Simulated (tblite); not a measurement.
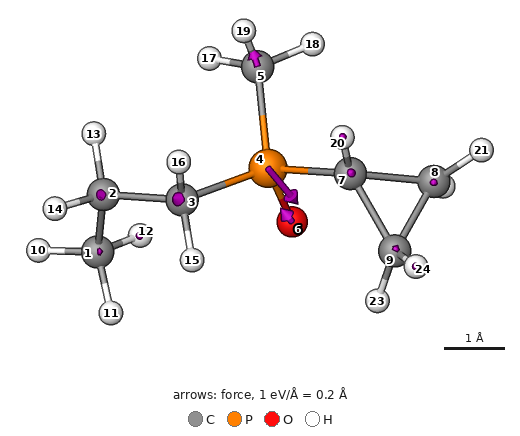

Starting geometry of C₇H₁₅OP with the computed forces as purple arrows. Style: ball-and-stick. Shown at a tilt.

The calculation used tblite, GFN2-xTB geometry optimisation, gas phase. 

Is this structure relaxed? If not, where do the atoms go?

Answer. It isn't relaxed: the largest force vector, on the P atom, is 4.77 eV/Å. The final displacements have little in common with the starting forces (cosine between the two patterns 0.24). The largest move after the best rigid fit is that of an H atom, 0.21 Å. Largest moves by element: H 0.21 Å, O 0.11 Å, P 0.10 Å, C 0.06 Å. Some distances before and after: C–P 1.780 → 1.847 Å, C–P 1.769 → 1.834 Å, O–P 1.509 → 1.468 Å, C–C 1.511 → 1.490 Å. Among the angles between lasting bonds that change: O–P–C 104.4° → 113.1°, P–C–C 119.6° → 115.4°, C–P–C 106.5° → 102.7°. The energy falls by 7.38 kcal/mol in 70 geometry steps.

Time and hardware: the GFN2-xTB geometry optimisation behind this (24 atoms in its input) took 0.49 s (wall time) on one thread of Arm Neoverse V2, with a peak memory of 0.24 GiB. The host was shared with other jobs, which can slow a run.
